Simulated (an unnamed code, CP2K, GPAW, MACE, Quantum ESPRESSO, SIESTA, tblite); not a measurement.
## Generalised stacking fault on (110) of a KCl-RbCl solid solution (80 atoms) in SIESTA

How do the settings of SIESTA change the result for generalised stacking fault on (110) of a KCl-RbCl solid solution (80 atoms)? A plane-wave run serves as the yardstick.

Program: SIESTA 5.4.2. Level of theory: the method is named at each step. Results are calculated unless marked as measured.

## 1. Set-up

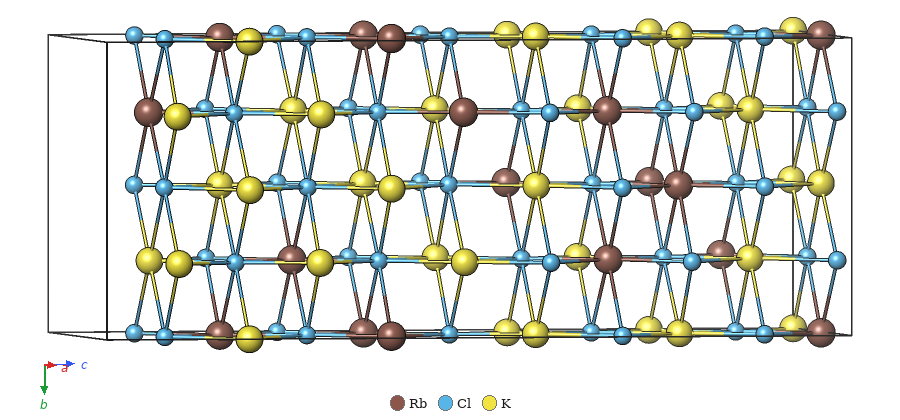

Start, viewed from the side, with the c axis across the page; rubidium brown, chlorine blue, potassium yellow. Some periodic images of atoms are drawn too.

The cell holds 80 atoms: 13 Rb, 40 Cl and 27 K. Its edges and angles: a = 7.339 Å, b = 10.379 Å, c = 26.265 Å, α = 90.0°, β = 82.6°, γ = 90.0°. CsCl-type KCl lattice (a = 3.6697 Å, the value set for the mixture), cell with z along [110], 2 x 2 x 5 periods; the third cell vector is tilted by 0.917 of [001] and lengthened by 0.1 Å, so the cell holds one fault; displaced by a Gaussian of 0.01 Å; 13 of 40 K sites given to Rb at random (lattice constant by Vegard's rule between KCl and RbCl). Then every atom was moved at random, 0.02 Å r.m.s. a Cartesian component. The structure's axis is c.

The yardstick, on the same geometry:

- method: Kohn-Sham DFT, PBE, SSSP efficiency 1.3.0 pseudopotentials, plane waves (Quantum ESPRESSO 7.5); sssp-pbe-1.3.0-efficiency, cutoffs 45/360 Ry, Γ point
- r.m.s. force component: 0.1126 eV/Å
- longest force: 0.3886 eV/Å
- pressure: 5.378 GPa
- gap (highest filled to lowest empty level): 5.531 eV
- time: 7.2 min on 4 MPI ranks of Arm Neoverse V2, shared host
- CPU time: 29 min

## 2. PBE, DZP, shift 0.01 Ry, mesh 300 Ry

Method: Kohn-Sham DFT, PBE, PseudoDojo 0.4.1 norm-conserving pseudopotentials (converted to PSML), numerical atomic orbitals (DZP), diagonalisation.

The .psml files are PseudoDojo norm-conserving potentials that we converted to this format, checked against plane waves on the same files for H, C, O, Si, Ge and Ca alone.

The input, input.fdf:

```
SystemLabel cell
NumberOfAtoms 80
NumberOfSpecies 3
%block ChemicalSpeciesLabel
  1 37 Rb
  2 17 Cl
  3 19 K
%endblock ChemicalSpeciesLabel
LatticeConstant 1.0 Ang
%block LatticeVectors
  7.33940 0.00000 0.00000
  0.00000 10.37948 0.00000
  3.36387 0.00000 26.04870
%endblock LatticeVectors
PAO.BasisSize DZP
PAO.EnergyShift 0.01 Ry
XC.Functional GGA
XC.Authors PBE
MeshCutoff 300 Ry
%block kgrid_Monkhorst_Pack
  1 0 0 0.0
  0 1 0 0.0
  0 0 1 0.0
%endblock kgrid_Monkhorst_Pack
SolutionMethod diagon
OccupationFunction FD
ElectronicTemperature 580 K
SCF.Mixer.Method Pulay
SCF.Mixer.Weight 0.05
SCF.Mixer.History 8
SCF.Mix Hamiltonian
MaxSCFIterations 300
SCF.DM.Tolerance 1e-04
SCF.H.Tolerance 1.0e-3 eV
WriteForces T
Write.HirshfeldPop T
Write.VoronoiPop T
Write.DM F
Write.H F
XML.Write F
AtomicCoordinatesFormat Fractional
%block AtomicCoordinatesAndAtomicSpecies
  0.54170 0.00245 0.99491 1
  0.20548 0.99900 0.09956 2
  0.04401 0.00026 0.99682 3
  0.70697 0.99849 0.10081 2
  0.54138 0.49989 0.99462 3
  0.20767 0.50098 0.09902 2
  0.04450 0.50029 0.99432 3
  0.70926 0.49724 0.09989 2
  0.95579 0.25225 0.09823 3
  0.16155 0.24752 0.19788 2
  0.45513 0.25078 0.09889 1
  0.66154 0.25046 0.19752 2
  0.90859 0.00294 0.19851 3
  0.11283 0.99996 0.29818 2
  0.40802 0.00177 0.19826 1
  0.61394 0.99780 0.29888 2
  0.95525 0.74750 0.10044 3
  0.15512 0.74911 0.19929 2
  0.45462 0.74924 0.10010 3
  0.66590 0.75172 0.19867 2
  0.91267 0.50167 0.19898 3
  0.11319 0.49887 0.29871 2
  0.40734 0.49737 0.19818 3
  0.61501 0.50070 0.29971 2
  0.85970 0.25027 0.29885 3
  0.06852 0.25013 0.39755 2
  0.35867 0.24990 0.30054 3
  0.56690 0.25115 0.39770 2
  0.81299 0.99793 0.39667 1
  0.02496 0.00669 0.49770 2
  0.30934 0.99990 0.39885 1
  0.52097 0.00058 0.49750 2
  0.86422 0.74906 0.29693 3
  0.06482 0.75088 0.39794 2
  0.36318 0.75179 0.29847 1
  0.57140 0.75084 0.39863 2
  0.81614 0.50242 0.39668 3
  0.01631 0.50148 0.49823 2
  0.31624 0.49740 0.39731 3
  0.51887 0.49770 0.49679 2
  0.77007 0.24820 0.49693 1
  0.96970 0.24675 0.59726 2
  0.27474 0.25037 0.49738 3
  0.47730 0.25047 0.59757 2
  0.72794 0.99620 0.59707 3
  0.93095 0.99848 0.69787 2
  0.23262 0.00299 0.59788 3
  0.43291 0.99912 0.69503 2
  0.77638 0.75186 0.49792 3
  0.97733 0.74982 0.59802 2
  0.27398 0.74814 0.49836 3
  0.47737 0.74899 0.59773 2
  0.72359 0.49744 0.59845 3
  0.93084 0.50115 0.69756 2
  0.22442 0.49972 0.59708 1
  0.43134 0.50006 0.69699 2
[... 20 atom lines left out ...]
  0.59086 0.74894 0.89554 3
  0.79308 0.75235 0.99677 2
  0.09481 0.74954 0.89576 1
  0.29487 0.75252 0.99580 2
%endblock AtomicCoordinatesAndAtomicSpecies
```

Launch:

```console
$ OMP_NUM_THREADS=1 mpirun -np 2 siesta < input.fdf > output.txt
```

What it wrote:

```text
Version         : 5.4.2
reinit: System Name:
reinit: System Label: cell
initatom: Reading input for the pseudopotentials and atomic orbitals ----------
Species number:   1 Atomic number:   37 Label: Rb
Species number:   2 Atomic number:   17 Label: Cl
Species number:   3 Atomic number:   19 Label: K
Ground state valence configuration (from tables):   5s01  5p00  4d00  4f00
Ground state valence configuration (from tables):   3s02  3p05  3d00  4f00
Ground state valence configuration (from tables):   4s01  4p00  3d00  4f00
---- Processing specs for species: Rb
GGA--PBE XC_GGA_X_PBE--XC_GGA_C_PBE pb
Semicore shell(s) with  8 electrons included in the valence for Rb
---- Processing specs for species: Cl
GGA--PBE XC_GGA_X_PBE--XC_GGA_C_PBE pb
---- Processing specs for species: K
GGA--PBE XC_GGA_X_PBE--XC_GGA_C_PBE pb
Semicore shell(s) with  8 electrons included in the valence for K
Semicore shell(s): 4s 4p
Fallback to non-perturbative polarization scheme for Rb
Please see the manual if this is not desired in principle
Semicore shell(s): 3s 3p
Fallback to non-perturbative polarization scheme for K
Please see the manual if this is not desired in principle
Cl pseudopotential only contains V_ls up to l=2 -- lmxkb reset.
Using PAO.SplitTailNorm
%block ChemicalSpeciesLabel
    1   37 Rb                      # Species index, atomic number, species label
    2   17 Cl                      # Species index, atomic number, species label
    3   19 K                       # Species index, atomic number, species label
%endblock ChemicalSpeciesLabel
%block PAO.Basis                 # Define Basis set
Rb                    4                    # Species label, number of l-shells
 n=4   0   1                         # n, l, Nzeta
   3.767
   1.000
 n=5   0   2                         # n, l, Nzeta
  10.297      7.969
   1.000      1.000
 n=4   1   1                         # n, l, Nzeta
   4.520
[...]
Cl                    2                    # Species label, number of l-shells
[...]
4.114      2.819
[...]
n=3   1   2 P   1                   # n, l, Nzeta, Polarization, NzetaPol
[...]
K                     4                    # Species label, number of l-shells
[...]
10.012      7.726
   1.000      1.000
 n=3   1   1                         # n, l, Nzeta
[...]
n=4   1   1                         # n, l, Nzeta
  10.012
   1.000
%endblock PAO.Basis
coor:   Atomic-coordinates input format  =     Fractional
siesta: System type = bulk
initatomlists: Number of atoms, orbitals, and projectors:     80   880  1440
siesta: ******************** Simulation parameters ****************************
Total number of electrons:   640.000000
Total ionic charge:   640.000000
 Kpoints in:            1 . Kpoints trimmed:            1
siesta: k-grid: Number of k-points = 1
siesta: k-points from Monkhorst-Pack grid
siesta: k-cutoff (effective) =     3.670 Ang
siesta: k-point supercell and displacements
siesta: k-grid:     1     0     0      0.000
siesta: k-grid:     0     1     0      0.000
siesta: k-grid:     0     0     1      0.000
                     ====================================
                        Single-point calculation
                     ====================================
outcell: Unit cell vectors (Ang):
        7.339400    0.000000    0.000000
        0.000000   10.379480    0.000000
        3.363870    0.000000   26.048700
outcell: Cell vector modules (Ang)   :    7.339400   10.379480   26.265003
outcell: Cell angles (23,13,12) (deg):     90.0000     82.6417     90.0000
outcell: Cell volume (Ang**3)        :   1984.3680
Gamma-point calculation with interaction between periodic images
Gamma-point calculation with interaction between periodic images
Some features might not work optimally:
e.g. DM initialization from atomic data
Some features might not work optimally:
e.g. DM initialization from atomic data
new_DM -- step:     1
Initializing Density Matrix...
Attempting to read DM from file... Failed...
DM filled with atomic data:
InitMesh: MESH = 80 x 120 x 288 = 2764800
InitMesh: Mesh cutoff (required, used) =   300.000   333.844 Ry
stepf: Fermi-Dirac step function
        iscf     Eharris(eV)        E_KS(eV)     FreeEng(eV)     dDmax    Ef(eV) dHmax(eV)
   scf:    1   -49533.418869   -49586.461728   -49586.461728  0.490534 -4.878302  3.152744
   scf:    2   -49589.485752   -49587.988780   -49587.988780  0.014633 -5.029956  2.912799
   scf:    3   -49599.774706   -49595.424434   -49595.424434  0.139753 -4.563369  0.538731
[...]
scf:   10   -49595.625115   -49595.625067   -49595.625067  0.000598 -2.891398  0.000790
   scf:   11   -49595.625067   -49595.625067   -49595.625067  0.000050 -2.891346  0.000320
SCF Convergence by DM+H criterion
max |DM_out - DM_in|         :     0.0000498430
max |H_out - H_in|      (eV) :     0.0003202661
SCF cycle converged after 11 iterations
Using DM_out to compute the final energy and forces
siesta: E_KS(eV) =           -49595.6251
siesta: E_KS - E_eggbox =    -49595.6251
siesta: Atomic forces (eV/Ang):
     1    0.174878   -0.079409    0.101377
     2   -0.176724   -0.088044   -0.178357
     3    0.013430   -0.026143    0.075834
[...]
79   -0.140505    0.110927    0.068299
    80   -0.030854   -0.179327    0.130759
----------------------------------------
   Tot    0.002563    0.000476   -0.003255
----------------------------------------
   Max    0.306717
   Res    0.111483    sqrt( Sum f_i^2 / 3N )
----------------------------------------
   Max    0.306717    constrained
Stress tensor Voigt[x,y,z,yz,xz,xy] (kbar):      -60.19      -43.40      -35.86        0.05       -0.29       -0.00
(Free)E + p*V (eV/cell)   -49538.0541
Target enthalpy (eV/cell)   -49595.6251
siesta: Program's energy decomposition (eV):
siesta: Ebs     =    -10574.448324
siesta: Eions   =     83158.479811
siesta: Ena     =     23739.732427
siesta: Ekin    =     16412.520503
siesta: Enl     =      5177.406766
siesta: DEna    =       410.613097
siesta: DUscf   =        13.331365
siesta: Ex      =    -11303.865307
siesta: Ec      =      -886.884108
siesta: Exc     =    -12190.749415
siesta: Eharris =    -49595.625067
siesta: Etot    =    -49595.625067
siesta: FreeEng =    -49595.625067
siesta: Final energy (eV):
siesta:  Band Struct. =  -10574.448324
siesta:       Kinetic =   16412.520503
siesta:       Hartree =    7860.687095
siesta:         Exch. =  -11303.865307
siesta:         Corr. =    -886.884108
siesta:   Exch.-corr. =  -12190.749415
siesta:  Ion-electron =  -32081.284291
siesta:       Ion-ion =  -29596.798959
siesta:         Total =  -49595.625067
siesta:         Fermi =      -2.891346
siesta: Stress tensor (static) (eV/Ang**3):
siesta:    -0.037565   -0.000002   -0.000179
siesta:    -0.000002   -0.027090    0.000029
siesta:    -0.000179    0.000029   -0.022382
siesta: Cell volume =       1984.367968 Ang**3
siesta: Pressure (static):
siesta:                Solid            Molecule  Units
siesta:           0.00031598          0.00027200  Ry/Bohr**3
siesta:           0.02901223          0.02497404  eV/Ang**3
siesta:          46.48272207         40.01281836  kBar
    Orbital volume contribution        =          94.622569 eV
    (Free)E + p_basis*V_orbitals       =      -49501.002499 eV
    (Free)Eharris+ p_basis*V_orbitals  =      -49501.002499 eV
Hirshfeld Atomic Populations:
Atom #   charge [q] valence [e]  Species
     1     0.247157    8.752843  Rb
     2    -0.225702    7.225702  Cl
     3     0.215393    8.784607  K
     4    -0.230400    7.230400  Cl
     5     0.219169    8.780831  K
     6    -0.217926    7.217926  Cl
     7     0.216580    8.783420  K
[...]
11     0.244428    8.755572  Rb
[...]
15     0.241014    8.758986  Rb
[...]
--------------------
 Total     0.000004
Voronoi Atomic Populations:
Atom #   charge [q] valence [e]  Species
[...]
71     0.283863    8.716137  Rb
[...]
75     0.256940    8.743060  K
[...]
77     0.268499    8.731501  K
    78    -0.267681    7.267681  Cl
    79     0.279223    8.720777  Rb
    80    -0.268260    7.268260  Cl
--------------------
 Total     0.000003
```

Banners, paths, timers and routine set-up lines are dropped from the logs unmarked, and long logs keep their key lines alone; longer cuts are marked.

Numbers from this run, and their distance from the reference:

* r.m.s. force component: 0.1115 eV/Å
* r.m.s. difference of force components: 30.72 meV/Å
* longest difference of force vectors: 155.1 meV/Å
* force difference over r.m.s. force: 27.28 %
* slope of forces against the reference's: 0.9528
* correlation of force components: 0.9625
* gap (highest filled to lowest empty level): 5.385 eV
* gap difference: -0.1454 eV
* pressure: 4.648 GPa
* pressure difference: -0.7294 GPa

This run lies far from the reference in forces at the same functional.

Length of the force difference by element (eV/Å):

```
element  atoms   mean   most
     Cl     40  0.015  0.027
      K     27  0.067   0.16
     Rb     13  0.056   0.15
```

Levels nearest the highest filled one (eV from it): -0.15, -0.15, -0.13, -0.13, -0.11, -0.09, -0.08, -0.06, -0.04, -0.04, -0.02, 0.00, 5.39, 5.91, 5.96, 6.96, 6.97, 7.04, 7.08, 7.14, 7.22, 7.30, 7.32, 7.35.

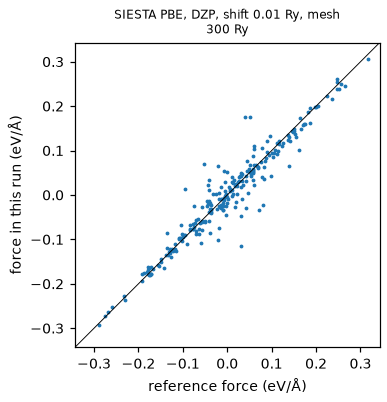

Force components against those of the reference; the line marks equality.

A closer look about Cl30, which bears the longest force: 9 atoms, nearest first, numbered in the order of the input, with positions taken from that point.

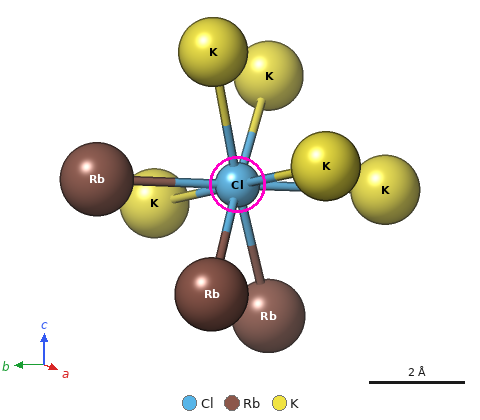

The atoms of the table, within 3.2 Å (arrows a, b, c point along x, y, z); some may hide others; the central atom is ringed.

```
atom      x      y      z  distance (Å)  bonds  Hirshfeld charge (e)      Fx      Fy  Fz (eV/Å)
Cl30   0.00   0.00   0.00          0.00      8                 -0.23   0.023  -0.293      0.249
Rb31   1.75  -0.07  -2.57          3.12      8                  0.24   0.137   0.005      0.022
 K43   1.83   2.53  -0.01          3.12      8                  0.22  -0.063   0.042      0.030
Rb41  -1.87   2.51  -0.02          3.13      8                  0.24   0.048   0.132      0.034
 K45  -1.85  -0.11   2.59          3.18      8                  0.21   0.050  -0.048     -0.024
 K47   1.86  -0.04   2.61          3.21      8                  0.21  -0.097   0.034     -0.024
 K49  -1.82  -2.65   0.01          3.21      8                  0.22  -0.020  -0.018      0.026
Rb29  -1.90  -0.09  -2.63          3.24      8                  0.24   0.062   0.042      0.043
 K51   1.83  -2.68   0.02          3.25      8                  0.22   0.018  -0.008     -0.024
```

Forces lie 27 % from the reference's.

## 3. PBE, SZ, shift 0.01 Ry, mesh 300 Ry

Method: Kohn-Sham DFT, PBE, PseudoDojo 0.4.1 norm-conserving pseudopotentials (converted to PSML), numerical atomic orbitals (SZ), diagonalisation.

input.fdf, as its differences from that of step 2:

```diff
@@ -14,3 +14,3 @@
 %endblock LatticeVectors
-PAO.BasisSize DZP
+PAO.BasisSize SZ
 PAO.EnergyShift 0.01 Ry
```

Launch:

```console
$ OMP_NUM_THREADS=1 siesta < input.fdf > output.txt
```

What it wrote:

```text
Version         : 5.4.2
reinit: System Name:
reinit: System Label: cell
initatom: Reading input for the pseudopotentials and atomic orbitals ----------
Species number:   1 Atomic number:   37 Label: Rb
Species number:   2 Atomic number:   17 Label: Cl
Species number:   3 Atomic number:   19 Label: K
Ground state valence configuration (from tables):   5s01  5p00  4d00  4f00
[... lines left out ...]
SCF Convergence by DM+H criterion
[... lines left out ...]
SCF cycle converged after 10 iterations
[... lines left out ...]
   Max    0.347878
[... lines left out ...]
   Max    0.347878    constrained
Stress tensor Voigt[x,y,z,yz,xz,xy] (kbar):      -55.36      -16.68      -21.00        0.07       -0.31        0.06
[... lines left out ...]
siesta: FreeEng =    -49525.384057
[... lines left out ...]
siesta:         Fermi =      -2.205206
[... lines left out ...]
siesta:          31.01530742         22.78590441  kBar
[... lines left out ...]
    (Free)Eharris+ p_basis*V_orbitals  =      -49483.491514 eV
Hirshfeld Atomic Populations:
Atom #   charge [q] valence [e]  Species
     1     0.334634    8.665366  Rb
     2    -0.315873    7.315873  Cl
     3     0.307717    8.692283  K
     4    -0.319783    7.319783  Cl
     5     0.312225    8.687775  K
     6    -0.311464    7.311464  Cl
     7     0.310335    8.689665  K
[...]
11     0.330936    8.669064  Rb
[...]
15     0.327488    8.672512  Rb
[...]
--------------------
 Total     0.000004
Voronoi Atomic Populations:
Atom #   charge [q] valence [e]  Species
[...]
71     0.310858    8.689142  Rb
[...]
75     0.314004    8.685996  K
[...]
77     0.325588    8.674412  K
    78    -0.315171    7.315171  Cl
    79     0.304504    8.695496  Rb
    80    -0.315618    7.315618  Cl
--------------------
 Total     0.000004
```

Against the reference:

| Property | Result |
| --- | --- |
| r.m.s. force component | 0.1257 eV/Å |
| r.m.s. difference of force components | 33.79 meV/Å |
| longest difference of force vectors | 154 meV/Å |
| force difference over r.m.s. force | 30.01 % |
| slope of forces against the reference's | 1.078 |
| correlation of force components | 0.9657 |
| gap (highest filled to lowest empty level) | 4.782 eV |
| gap difference | -0.7485 eV |
| pressure | 3.102 GPa |
| pressure difference | -2.276 GPa |

This is a coarse setting, run to see what it loses.

Against the first run (27 %), the force difference from the reference is 30 %, with 360 basis functions against 880.

(Part 1 of 2 ends here.)

[Also dropped from logs without a mark: logging warnings of Python, and SIESTA's first energy breakdown and zero terms.]

[Logs are printed without paths, hosts, clocks, repeated set-up lines and the standing remarks that a program may print on its own settings, such as how far it seeks lower states.]

[Hosts, paths, dates, database ids (printed as entryN), source tags and the programs' standing remarks are cut or masked in the printed files.]
